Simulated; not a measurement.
## Electronic structure of AlFH4N2···NH2 (doublet) in real space

```xyz
11

Al    0.5312    0.0154    0.0861
F     1.1745    0.0487    1.6379
N     1.6825    0.0601   -1.2528
H     1.4446    0.0459   -2.2388
H     2.6901    0.1028   -1.1403
N    -1.2201   -0.0612   -0.0455
H    -1.7847   -0.0862    0.8035
H    -1.7944   -0.0877   -0.8798
N    -1.2772   -0.0427    3.0241
H    -0.6531   -0.7936    3.3643
H    -0.7936    0.7986    3.3814
```

Method: UKS B3LYP-D4/def2-SVP.

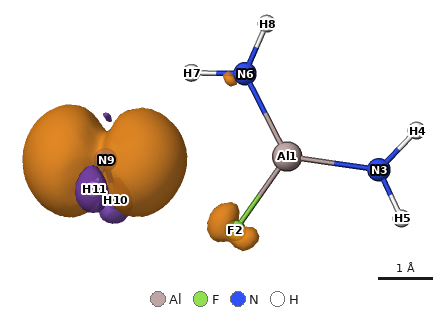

Figure 1. Isosurfaces of the spin density at +0.015 (orange) and −0.015 e/Å³ (purple), seen at a tilt.

### Describe the spin distribution.

The unpaired spin (1 electron) lies mostly on N9 (about 0.9), in electrons by Hirshfeld's partition.

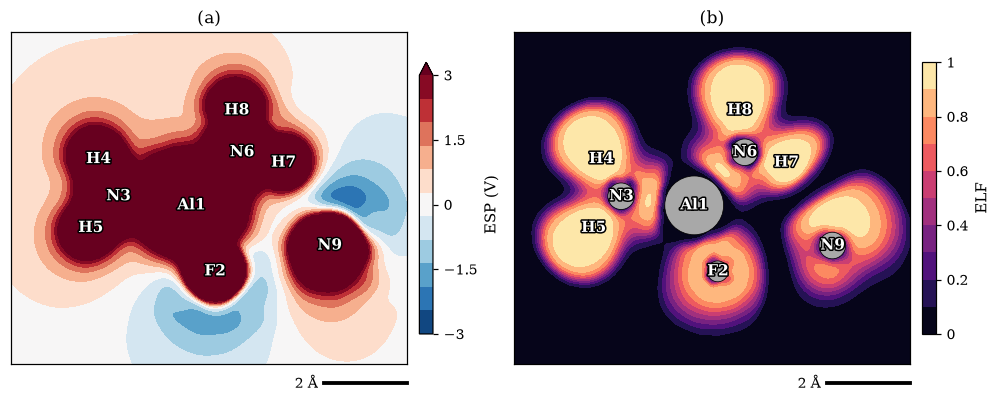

Figure 2. (a) molecular electrostatic potential; (b) ELF on the plane of atoms H4, N3 and H5. Grey discs cover the atomic cores in the ELF map.

### What do the fields say about this system?

The section cuts through Al, F, N and H sites. N9···H7 (2.28 Å): the ELF dips to about 0.05 between them: a closed-shell contact with the geometry of a hydrogen bond. Al–F (1.68 Å): the ELF peaks at about 0.85 in the valence shell of F, 0.6 Å from its nucleus, and is about 0.30 at the midpoint. Al–N (1.76 Å): the ELF peaks at about 0.90 between the atoms; a short, strongly polar bond. N–H (1.01 Å): the ELF climbs to about 1 towards the hydrogen, as it does in any bond to H; a covalent bond by its length. The ELF also peaks beside F2 and N9, away from the bonds: non-bonding electrons, paired or unpaired. Outside the dense part of the complex the potential is most negative (−2.3 V) near N9.

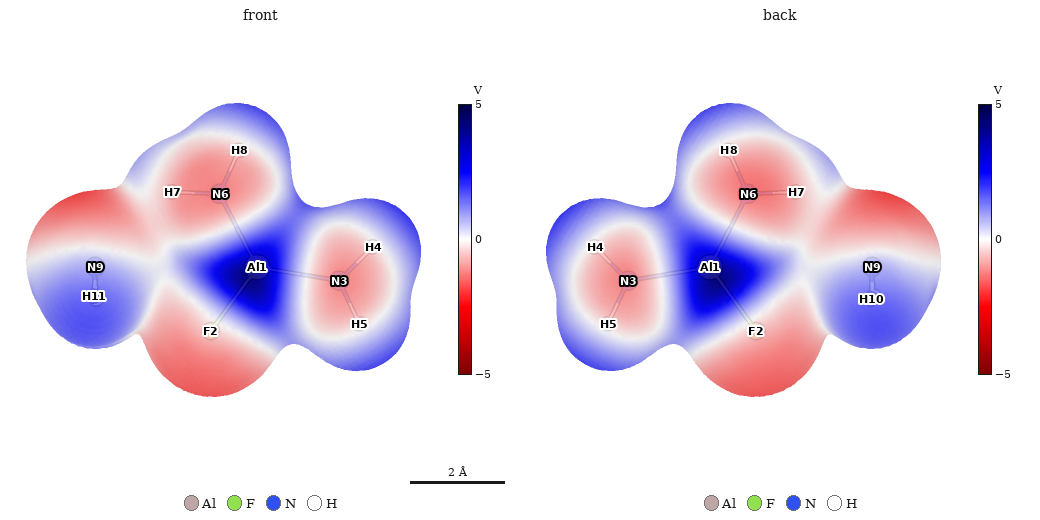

Figure 3. The molecular electrostatic potential painted on the density surface at 0.004 e/bohr³, seen from the front and from behind; red is negative and blue positive.

### Which sites attract a positive test charge, and which a negative one?

A positive charge is drawn to the negative regions and a negative charge to the positive ones. The most negative region (about −1.8 V) lies over N9, the most positive (about +4.0 V) over Al1. N9 is a likely acceptor of a hydrogen bond.

The B3LYP-D4/def2-SVP relaxation behind this (11 atoms in its input) needed 16 s of wall time on 4 threads of Arm Neoverse V2, with a peak memory of 0.31 GiB. Command: `dft run input.yaml --threads 4 --pin off --max-ram 5120MiB --backend cpu --events-out ev --progress --plain --runs-dir out`. The host was shared with other jobs. The program was a development build.
